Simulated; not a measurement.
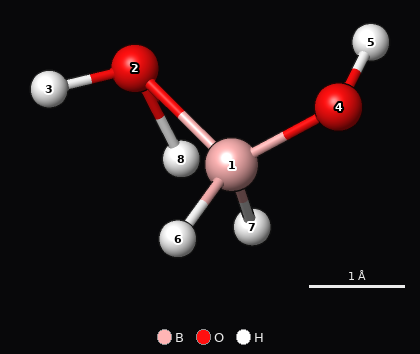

*The input geometry (ball-and-stick view, seen at a tilt; atoms are numbered from 1 in the order of the input).*

**BH₅O₂: molecular dynamics (part 1 of 5)**

- system: BH₅O₂
- method: RKS PBE/6-31G*

It belongs to a series of runs on one base structure; here: dynamics from the highest image of the converged band. Figures and captions count atoms from 1; the log counts them from 0 in places.

**Input file**
```yaml
crystal:
  periodic: [false, false, false]
  atoms:
    - { symbol: B, position_ang: [-0.070805, 0.114658, 0.006491] }
    - { symbol: O, position_ang: [0.065576, -0.061362, 1.625397] }
    - { symbol: H, position_ang: [-0.832866, -0.226439, 1.982758] }
    - { symbol: O, position_ang: [0.893104, -0.562773, -0.722898] }
    - { symbol: H, position_ang: [1.768152, -0.517238, -0.292544] }
    - { symbol: H, position_ang: [-1.212194, 0.030504, -0.375781] }
    - { symbol: H, position_ang: [0.18873, 1.476465, 0.143098] }
    - { symbol: H, position_ang: [0.123502, 1.075085, 1.119179] }
basis:
  gaussian: { orbitals: "6-31G*" }
hamiltonian:
  xc: pbe
md:
  timestep: 0.5
  n_steps: 200
  ensemble: nve
  temperature: 300.0
  initial_velocities: maxwell_boltzmann
  seed: 5054
```

Launch command:
```bash
dft run input.yaml --threads 1 --pin off --max-ram 2048MiB --backend cpu --events-out ev --progress --plain --runs-dir out
```

**The program's output**
```
Engine: dft, aarch64-unknown-linux-gnu
Functional definition: PBE
  parameter kappa = 0.804
  parameter beta = 0.06672455060314922
  exchange = pbe_x(kappa = kappa, mu = beta*pi^2/3)
  correlation = pbe_c(beta = beta)
647 factors; their error is unknown
mean field evaluation 1: about -4838.5742 eV, gradient 6.3e1 eV
mean field evaluation 2: about -4811.3668 eV, gradient 1.3e2 eV
mean field evaluation 4: about -4845.4111 eV, gradient 7.7e0 eV
mean field evaluation 8: about -4845.4847 eV, gradient 1.7e-1 eV
mean field -4845.48471354 eV, -178.0682788351 hartree, gradient 4.0e-5 eV, S^2 0.000000; 0 other end points of the search recorded, 0 dependent functions left out
the calculation of the forces begins
reference -4845.48473538 eV, -178.0682796377 hartree; 13, 13 occupied and 42, 42 virtual orbitals, 647 factors
md step     0: t =     0.00 fs  T =   300.0 K  F+E_penalty+E_count = -4845.48471354 eV  E_kin = 0.232668 eV  conserved = -4845.25204554 eV  (24 SCF iters)
these checks for a lower state are left out or cut short: starts, cluster_reference, orbital_swaps, neighbouring_geometries, increment
647 factors; their error is unknown
mean field evaluation 16: about -4845.5090 eV, gradient 1.5e0 eV
mean field -4845.48342327 eV, -178.0682314187 hartree, gradient 8.1e-6 eV, S^2 0.000000; 0 other end points of the search recorded, 0 dependent functions left out
the calculation of the forces begins
reference -4845.48344513 eV, -178.0682322219 hartree; 13, 13 occupied and 42, 42 virtual orbitals, 647 factors
md step     1: t =     0.50 fs  T =   298.4 K  F+E_penalty+E_count = -4845.48342327 eV  E_kin = 0.231414 eV  conserved = -4845.25200891 eV  (29 SCF iters)
[... from here on the SCF iterations and repeated set-up lines of each step are left out, up to the last step ...]
md step     2: t =     1.00 fs  T =   294.3 K  F+E_penalty+E_count = -4845.48014950 eV  E_kin = 0.228234 eV  conserved = -4845.25191506 eV  (29 SCF iters)
md step     3: t =     1.50 fs  T =   289.6 K  F+E_penalty+E_count = -4845.47642624 eV  E_kin = 0.224623 eV  conserved = -4845.25180286 eV  (29 SCF iters)
md step     4: t =     2.00 fs  T =   286.8 K  F+E_penalty+E_count = -4845.47413605 eV  E_kin = 0.222415 eV  conserved = -4845.25172141 eV  (29 SCF iters)
md step     5: t =     2.50 fs  T =   287.6 K  F+E_penalty+E_count = -4845.47477298 eV  E_kin = 0.223070 eV  conserved = -4845.25170300 eV  (28 SCF iters)
md step     6: t =     3.00 fs  T =   293.0 K  F+E_penalty+E_count = -4845.47896383 eV  E_kin = 0.227220 eV  conserved = -4845.25174395 eV  (29 SCF iters)
md step     7: t =     3.50 fs  T =   302.6 K  F+E_penalty+E_count = -4845.48652555 eV  E_kin = 0.234718 eV  conserved = -4845.25180758 eV  (30 SCF iters)
md step     8: t =     4.00 fs  T =   316.1 K  F+E_penalty+E_count = -4845.49701407 eV  E_kin = 0.245169 eV  conserved = -4845.25184461 eV  (29 SCF iters)
md step     9: t =     4.50 fs  T =   333.5 K  F+E_penalty+E_count = -4845.51045057 eV  E_kin = 0.258634 eV  conserved = -4845.25181676 eV  (29 SCF iters)
md step    10: t =     5.00 fs  T =   356.1 K  F+E_penalty+E_count = -4845.52785770 eV  E_kin = 0.276144 eV  conserved = -4845.25171394 eV  (30 SCF iters)
md step    11: t =     5.50 fs  T =   386.5 K  F+E_penalty+E_count = -4845.55133489 eV  E_kin = 0.299768 eV  conserved = -4845.25156661 eV  (29 SCF iters)
md step    12: t =     6.00 fs  T =   428.1 K  F+E_penalty+E_count = -4845.58350215 eV  E_kin = 0.332051 eV  conserved = -4845.25145106 eV  (28 SCF iters)
md step    13: t =     6.50 fs  T =   483.3 K  F+E_penalty+E_count = -4845.62629101 eV  E_kin = 0.374821 eV  conserved = -4845.25146970 eV  (28 SCF iters)
md step    14: t =     7.00 fs  T =   551.5 K  F+E_penalty+E_count = -4845.67943739 eV  E_kin = 0.427742 eV  conserved = -4845.25169518 eV  (28 SCF iters)
md step    15: t =     7.50 fs  T =   628.5 K  F+E_penalty+E_count = -4845.73951552 eV  E_kin = 0.487410 eV  conserved = -4845.25210548 eV  (28 SCF iters)
md step    16: t =     8.00 fs  T =   706.4 K  F+E_penalty+E_count = -4845.80040062 eV  E_kin = 0.547829 eV  conserved = -4845.25257209 eV  (24 SCF iters)
md step    17: t =     8.50 fs  T =   776.6 K  F+E_penalty+E_count = -4845.85526256 eV  E_kin = 0.602337 eV  conserved = -4845.25292527 eV  (27 SCF iters)
md step    18: t =     9.00 fs  T =   833.0 K  F+E_penalty+E_count = -4845.89910853 eV  E_kin = 0.646058 eV  conserved = -4845.25305027 eV  (28 SCF iters)
md step    19: t =     9.50 fs  T =   873.6 K  F+E_penalty+E_count = -4845.93049950 eV  E_kin = 0.677563 eV  conserved = -4845.25293652 eV  (28 SCF iters)
md step    20: t =    10.00 fs  T =   901.3 K  F+E_penalty+E_count = -4845.95169498 eV  E_kin = 0.699030 eV  conserved = -4845.25266469 eV  (28 SCF iters)
md step    21: t =    10.50 fs  T =   921.9 K  F+E_penalty+E_count = -4845.96738533 eV  E_kin = 0.715024 eV  conserved = -4845.25236176 eV  (27 SCF iters)
md step    22: t =    11.00 fs  T =   942.0 K  F+E_penalty+E_count = -4845.98269657 eV  E_kin = 0.730547 eV  conserved = -4845.25214960 eV  (27 SCF iters)
md step    23: t =    11.50 fs  T =   966.0 K  F+E_penalty+E_count = -4846.00128059 eV  E_kin = 0.749181 eV  conserved = -4845.25209984 eV  (27 SCF iters)
md step    24: t =    12.00 fs  T =   995.4 K  F+E_penalty+E_count = -4846.02418175 eV  E_kin = 0.771969 eV  conserved = -4845.25221262 eV  (26 SCF iters)
md step    25: t =    12.50 fs  T =  1028.1 K  F+E_penalty+E_count = -4846.04979882 eV  E_kin = 0.797371 eV  conserved = -4845.25242823 eV  (27 SCF iters)
md step    26: t =    13.00 fs  T =  1060.0 K  F+E_penalty+E_count = -4846.07477766 eV  E_kin = 0.822119 eV  conserved = -4845.25265900 eV  (26 SCF iters)
md step    27: t =    13.50 fs  T =  1086.4 K  F+E_penalty+E_count = -4846.09535945 eV  E_kin = 0.842538 eV  conserved = -4845.25282136 eV  (26 SCF iters)
md step    28: t =    14.00 fs  T =  1103.5 K  F+E_penalty+E_count = -4846.10870211 eV  E_kin = 0.855849 eV  conserved = -4845.25285330 eV  (27 SCF iters)
md step    29: t =    14.50 fs  T =  1110.4 K  F+E_penalty+E_count = -4846.11387957 eV  E_kin = 0.861154 eV  conserved = -4845.25272601 eV  (27 SCF iters)
md step    30: t =    15.00 fs  T =  1108.7 K  F+E_penalty+E_count = -4846.11236013 eV  E_kin = 0.859902 eV  conserved = -4845.25245831 eV  (27 SCF iters)
md step    31: t =    15.50 fs  T =  1103.2 K  F+E_penalty+E_count = -4846.10772862 eV  E_kin = 0.855596 eV  conserved = -4845.25213278 eV  (27 SCF iters)
md step    32: t =    16.00 fs  T =  1099.3 K  F+E_penalty+E_count = -4846.10445917 eV  E_kin = 0.852579 eV  conserved = -4845.25188065 eV  (28 SCF iters)
md step    33: t =    16.50 fs  T =  1101.3 K  F+E_penalty+E_count = -4846.10598429 eV  E_kin = 0.854162 eV  conserved = -4845.25182256 eV  (28 SCF iters)
md step    34: t =    17.00 fs  T =  1110.1 K  F+E_penalty+E_count = -4846.11295078 eV  E_kin = 0.860961 eV  conserved = -4845.25198929 eV  (25 SCF iters)
md step    35: t =    17.50 fs  T =  1122.4 K  F+E_penalty+E_count = -4846.12278991 eV  E_kin = 0.870498 eV  conserved = -4845.25229188 eV  (25 SCF iters)
md step    36: t =    18.00 fs  T =  1132.7 K  F+E_penalty+E_count = -4846.13101585 eV  E_kin = 0.878440 eV  conserved = -4845.25257561 eV  (27 SCF iters)
md step    37: t =    18.50 fs  T =  1135.7 K  F+E_penalty+E_count = -4846.13348068 eV  E_kin = 0.880766 eV  conserved = -4845.25271457 eV  (26 SCF iters)
md step    38: t =    19.00 fs  T =  1128.9 K  F+E_penalty+E_count = -4846.12822902 eV  E_kin = 0.875556 eV  conserved = -4845.25267302 eV  (26 SCF iters)
md step    39: t =    19.50 fs  T =  1113.4 K  F+E_penalty+E_count = -4846.11603835 eV  E_kin = 0.863535 eV  conserved = -4845.25250375 eV  (27 SCF iters)
md step    40: t =    20.00 fs  T =  1092.5 K  F+E_penalty+E_count = -4846.09963414 eV  E_kin = 0.847331 eV  conserved = -4845.25230322 eV  (27 SCF iters)
md step    41: t =    20.50 fs  T =  1070.3 K  F+E_penalty+E_count = -4846.08222618 eV  E_kin = 0.830068 eV  conserved = -4845.25215823 eV  (27 SCF iters)
md step    42: t =    21.00 fs  T =  1049.6 K  F+E_penalty+E_count = -4846.06616757 eV  E_kin = 0.814057 eV  conserved = -4845.25211097 eV  (27 SCF iters)
md step    43: t =    21.50 fs  T =  1031.7 K  F+E_penalty+E_count = -4846.05227894 eV  E_kin = 0.800127 eV  conserved = -4845.25215198 eV  (26 SCF iters)
md step    44: t =    22.00 fs  T =  1015.7 K  F+E_penalty+E_count = -4846.03995256 eV  E_kin = 0.787714 eV  conserved = -4845.25223868 eV  (26 SCF iters)
md step    45: t =    22.50 fs  T =   999.9 K  F+E_penalty+E_count = -4846.02779584 eV  E_kin = 0.775480 eV  conserved = -4845.25231620 eV  (27 SCF iters)
md step    46: t =    23.00 fs  T =   982.7 K  F+E_penalty+E_count = -4846.01449377 eV  E_kin = 0.762163 eV  conserved = -4845.25233100 eV  (26 SCF iters)
md step    47: t =    23.50 fs  T =   963.7 K  F+E_penalty+E_count = -4845.99966493 eV  E_kin = 0.747426 eV  conserved = -4845.25223942 eV  (26 SCF iters)
md step    48: t =    24.00 fs  T =   944.5 K  F+E_penalty+E_count = -4845.98454420 eV  E_kin = 0.732518 eV  conserved = -4845.25202648 eV  (25 SCF iters)
md step    49: t =    24.50 fs  T =   928.9 K  F+E_penalty+E_count = -4845.97218286 eV  E_kin = 0.720444 eV  conserved = -4845.25173910 eV  (26 SCF iters)
md step    50: t =    25.00 fs  T =   922.2 K  F+E_penalty+E_count = -4845.96668898 eV  E_kin = 0.715185 eV  conserved = -4845.25150400 eV  (26 SCF iters)
md step    51: t =    25.50 fs  T =   928.2 K  F+E_penalty+E_count = -4845.97131632 eV  E_kin = 0.719838 eV  conserved = -4845.25147873 eV  (25 SCF iters)
md step    52: t =    26.00 fs  T =   947.0 K  F+E_penalty+E_count = -4845.98618091 eV  E_kin = 0.734444 eV  conserved = -4845.25173711 eV  (25 SCF iters)
md step    53: t =    26.50 fs  T =   973.6 K  F+E_penalty+E_count = -4846.00725012 eV  E_kin = 0.755061 eV  conserved = -4845.25218930 eV  (27 SCF iters)
md step    54: t =    27.00 fs  T =   999.4 K  F+E_penalty+E_count = -4846.02770151 eV  E_kin = 0.775069 eV  conserved = -4845.25263249 eV  (25 SCF iters)
md step    55: t =    27.50 fs  T =  1016.1 K  F+E_penalty+E_count = -4846.04091216 eV  E_kin = 0.788023 eV  conserved = -4845.25288901 eV  (27 SCF iters)
md step    56: t =    28.00 fs  T =  1018.9 K  F+E_penalty+E_count = -4846.04310587 eV  E_kin = 0.790204 eV  conserved = -4845.25290162 eV  (25 SCF iters)
md step    57: t =    28.50 fs  T =  1007.7 K  F+E_penalty+E_count = -4846.03425024 eV  E_kin = 0.781523 eV  conserved = -4845.25272724 eV  (26 SCF iters)
md step    58: t =    29.00 fs  T =   986.1 K  F+E_penalty+E_count = -4846.01723078 eV  E_kin = 0.764757 eV  conserved = -4845.25247367 eV  (26 SCF iters)
md step    59: t =    29.50 fs  T =   959.3 K  F+E_penalty+E_count = -4845.99620497 eV  E_kin = 0.743964 eV  conserved = -4845.25224095 eV  (26 SCF iters)
md step    60: t =    30.00 fs  T =   932.2 K  F+E_penalty+E_count = -4845.97503430 eV  E_kin = 0.722944 eV  conserved = -4845.25209011 eV  (25 SCF iters)
md step    61: t =    30.50 fs  T =   908.1 K  F+E_penalty+E_count = -4845.95629245 eV  E_kin = 0.704254 eV  conserved = -4845.25203882 eV  (27 SCF iters)
md step    62: t =    31.00 fs  T =   888.2 K  F+E_penalty+E_count = -4845.94094467 eV  E_kin = 0.688871 eV  conserved = -4845.25207333 eV  (27 SCF iters)
md step    63: t =    31.50 fs  T =   872.1 K  F+E_penalty+E_count = -4845.92853713 eV  E_kin = 0.676373 eV  conserved = -4845.25216370 eV  (25 SCF iters)
md step    64: t =    32.00 fs  T =   858.0 K  F+E_penalty+E_count = -4845.91767346 eV  E_kin = 0.665402 eV  conserved = -4845.25227146 eV  (27 SCF iters)
md step    65: t =    32.50 fs  T =   843.7 K  F+E_penalty+E_count = -4845.90665264 eV  E_kin = 0.654303 eV  conserved = -4845.25234956 eV  (26 SCF iters)
md step    66: t =    33.00 fs  T =   827.7 K  F+E_penalty+E_count = -4845.89424117 eV  E_kin = 0.641894 eV  conserved = -4845.25234680 eV  (26 SCF iters)
md step    67: t =    33.50 fs  T =   810.1 K  F+E_penalty+E_count = -4845.88047683 eV  E_kin = 0.628247 eV  conserved = -4845.25222997 eV  (26 SCF iters)
md step    68: t =    34.00 fs  T =   793.1 K  F+E_penalty+E_count = -4845.86715058 eV  E_kin = 0.615131 eV  conserved = -4845.25201922 eV  (26 SCF iters)
md step    69: t =    34.50 fs  T =   780.9 K  F+E_penalty+E_count = -4845.85745496 eV  E_kin = 0.605651 eV  conserved = -4845.25180359 eV  (26 SCF iters)
md step    70: t =    35.00 fs  T =   777.4 K  F+E_penalty+E_count = -4845.85461095 eV  E_kin = 0.602909 eV  conserved = -4845.25170166 eV  (26 SCF iters)
md step    71: t =    35.50 fs  T =   784.4 K  F+E_penalty+E_count = -4845.86009751 eV  E_kin = 0.608320 eV  conserved = -4845.25177747 eV  (26 SCF iters)
md step    72: t =    36.00 fs  T =   800.4 K  F+E_penalty+E_count = -4845.87270964 eV  E_kin = 0.620723 eV  conserved = -4845.25198619 eV  (26 SCF iters)
md step    73: t =    36.50 fs  T =   821.4 K  F+E_penalty+E_count = -4845.88922064 eV  E_kin = 0.637012 eV  conserved = -4845.25220850 eV  (26 SCF iters)
md step    74: t =    37.00 fs  T =   843.0 K  F+E_penalty+E_count = -4845.90615701 eV  E_kin = 0.653816 eV  conserved = -4845.25234143 eV  (23 SCF iters)
md step    75: t =    37.50 fs  T =   862.6 K  F+E_penalty+E_count = -4845.92137106 eV  E_kin = 0.669010 eV  conserved = -4845.25236102 eV  (27 SCF iters)
md step    76: t =    38.00 fs  T =   879.5 K  F+E_penalty+E_count = -4845.93445895 eV  E_kin = 0.682143 eV  conserved = -4845.25231620 eV  (26 SCF iters)
md step    77: t =    38.50 fs  T =   894.6 K  F+E_penalty+E_count = -4845.94606842 eV  E_kin = 0.693791 eV  conserved = -4845.25227733 eV  (25 SCF iters)
md step    78: t =    39.00 fs  T =   908.4 K  F+E_penalty+E_count = -4845.95683551 eV  E_kin = 0.704549 eV  conserved = -4845.25228678 eV  (26 SCF iters)
md step    79: t =    39.50 fs  T =   921.1 K  F+E_penalty+E_count = -4845.96669621 eV  E_kin = 0.714353 eV  conserved = -4845.25234300 eV  (26 SCF iters)
md step    80: t =    40.00 fs  T =   931.5 K  F+E_penalty+E_count = -4845.97484644 eV  E_kin = 0.722429 eV  conserved = -4845.25241735 eV  (26 SCF iters)
md step    81: t =    40.50 fs  T =   938.2 K  F+E_penalty+E_count = -4845.98013268 eV  E_kin = 0.727652 eV  conserved = -4845.25248088 eV  (26 SCF iters)
md step    82: t =    41.00 fs  T =   939.9 K  F+E_penalty+E_count = -4845.98149404 eV  E_kin = 0.728978 eV  conserved = -4845.25251591 eV  (27 SCF iters)
md step    83: t =    41.50 fs  T =   935.8 K  F+E_penalty+E_count = -4845.97827583 eV  E_kin = 0.725769 eV  conserved = -4845.25250731 eV  (27 SCF iters)
md step    84: t =    42.00 fs  T =   925.9 K  F+E_penalty+E_count = -4845.97051178 eV  E_kin = 0.718081 eV  conserved = -4845.25243092 eV  (27 SCF iters)
md step    85: t =    42.50 fs  T =   911.7 K  F+E_penalty+E_count = -4845.95931386 eV  E_kin = 0.707053 eV  conserved = -4845.25226101 eV  (27 SCF iters)
md step    86: t =    43.00 fs  T =   896.4 K  F+E_penalty+E_count = -4845.94723264 eV  E_kin = 0.695229 eV  conserved = -4845.25200364 eV  (27 SCF iters)
md step    87: t =    43.50 fs  T =   885.0 K  F+E_penalty+E_count = -4845.93809984 eV  E_kin = 0.686370 eV  conserved = -4845.25172942 eV  (26 SCF iters)
md step    88: t =    44.00 fs  T =   882.4 K  F+E_penalty+E_count = -4845.93592514 eV  E_kin = 0.684369 eV  conserved = -4845.25155612 eV  (26 SCF iters)
md step    89: t =    44.50 fs  T =   891.7 K  F+E_penalty+E_count = -4845.94315780 eV  E_kin = 0.691588 eV  conserved = -4845.25156966 eV  (27 SCF iters)
md step    90: t =    45.00 fs  T =   912.5 K  F+E_penalty+E_count = -4845.95945806 eV  E_kin = 0.707703 eV  conserved = -4845.25175457 eV  (26 SCF iters)
md step    91: t =    45.50 fs  T =   941.2 K  F+E_penalty+E_count = -4845.98194593 eV  E_kin = 0.729932 eV  conserved = -4845.25201394 eV  (27 SCF iters)
md step    92: t =    46.00 fs  T =   972.7 K  F+E_penalty+E_count = -4846.00664081 eV  E_kin = 0.754387 eV  conserved = -4845.25225339 eV  (24 SCF iters)
md step    93: t =    46.50 fs  T =  1002.5 K  F+E_penalty+E_count = -4846.02990107 eV  E_kin = 0.777467 eV  conserved = -4845.25243364 eV  (27 SCF iters)
md step    94: t =    47.00 fs  T =  1027.0 K  F+E_penalty+E_count = -4846.04907739 eV  E_kin = 0.796521 eV  conserved = -4845.25255637 eV  (27 SCF iters)
md step    95: t =    47.50 fs  T =  1044.3 K  F+E_penalty+E_count = -4846.06252724 eV  E_kin = 0.809899 eV  conserved = -4845.25262842 eV  (27 SCF iters)
md step    96: t =    48.00 fs  T =  1053.2 K  F+E_penalty+E_count = -4846.06949093 eV  E_kin = 0.816843 eV  conserved = -4845.25264771 eV  (27 SCF iters)
md step    97: t =    48.50 fs  T =  1054.0 K  F+E_penalty+E_count = -4846.07006693 eV  E_kin = 0.817457 eV  conserved = -4845.25261036 eV  (26 SCF iters)
md step    98: t =    49.00 fs  T =  1047.9 K  F+E_penalty+E_count = -4846.06520479 eV  E_kin = 0.812680 eV  conserved = -4845.25252457 eV  (27 SCF iters)
md step    99: t =    49.50 fs  T =  1036.8 K  F+E_penalty+E_count = -4846.05652563 eV  E_kin = 0.804108 eV  conserved = -4845.25241799 eV  (26 SCF iters)
md step   100: t =    50.00 fs  T =  1023.2 K  F+E_penalty+E_count = -4846.04587159 eV  E_kin = 0.793540 eV  conserved = -4845.25233142 eV  (26 SCF iters)
md step   101: t =    50.50 fs  T =  1008.8 K  F+E_penalty+E_count = -4846.03468590 eV  E_kin = 0.782387 eV  conserved = -4845.25229888 eV  (27 SCF iters)
md step   102: t =    51.00 fs  T =   994.4 K  F+E_penalty+E_count = -4846.02352023 eV  E_kin = 0.771195 eV  conserved = -4845.25232482 eV  (27 SCF iters)
md step   103: t =    51.50 fs  T =   979.5 K  F+E_penalty+E_count = -4846.01199830 eV  E_kin = 0.759623 eV  conserved = -4845.25237531 eV  (27 SCF iters)
md step   104: t =    52.00 fs  T =   963.1 K  F+E_penalty+E_count = -4845.99935036 eV  E_kin = 0.746956 eV  conserved = -4845.25239455 eV  (27 SCF iters)
md step   105: t =    52.50 fs  T =   945.0 K  F+E_penalty+E_count = -4845.98525878 eV  E_kin = 0.732918 eV  conserved = -4845.25234099 eV  (27 SCF iters)
md step   106: t =    53.00 fs  T =   926.1 K  F+E_penalty+E_count = -4845.97047903 eV  E_kin = 0.718261 eV  conserved = -4845.25221767 eV  (27 SCF iters)
md step   107: t =    53.50 fs  T =   908.7 K  F+E_penalty+E_count = -4845.95679617 eV  E_kin = 0.704725 eV  conserved = -4845.25207086 eV  (26 SCF iters)
md step   108: t =    54.00 fs  T =   895.3 K  F+E_penalty+E_count = -4845.94634124 eV  E_kin = 0.694384 eV  conserved = -4845.25195739 eV  (27 SCF iters)
md step   109: t =    54.50 fs  T =   888.2 K  F+E_penalty+E_count = -4845.94074342 eV  E_kin = 0.688833 eV  conserved = -4845.25191076 eV  (27 SCF iters)
md step   110: t =    55.00 fs  T =   888.0 K  F+E_penalty+E_count = -4845.94061998 eV  E_kin = 0.688688 eV  conserved = -4845.25193209 eV  (24 SCF iters)
md step   111: t =    55.50 fs  T =   894.3 K  F+E_penalty+E_count = -4845.94555902 eV  E_kin = 0.693557 eV  conserved = -4845.25200159 eV  (27 SCF iters)
md step   112: t =    56.00 fs  T =   905.6 K  F+E_penalty+E_count = -4845.95444051 eV  E_kin = 0.702349 eV  conserved = -4845.25209155 eV  (27 SCF iters)
md step   113: t =    56.50 fs  T =   920.2 K  F+E_penalty+E_count = -4845.96588180 eV  E_kin = 0.713706 eV  conserved = -4845.25217604 eV  (27 SCF iters)
md step   114: t =    57.00 fs  T =   936.6 K  F+E_penalty+E_count = -4845.97864228 eV  E_kin = 0.726404 eV  conserved = -4845.25223811 eV  (27 SCF iters)
md step   115: t =    57.50 fs  T =   953.6 K  F+E_penalty+E_count = -4845.99187135 eV  E_kin = 0.739597 eV  conserved = -4845.25227394 eV  (27 SCF iters)
md step   116: t =    58.00 fs  T =   970.7 K  F+E_penalty+E_count = -4846.00514228 eV  E_kin = 0.752850 eV  conserved = -4845.25229210 eV  (27 SCF iters)
```

The PBE/6-31G* dynamics run behind this (8 atoms in its input) took 3.7 min of wall time on one thread of Arm Neoverse V1, with a peak memory of 0.091 GiB. The host was shared, and the program was a development build.
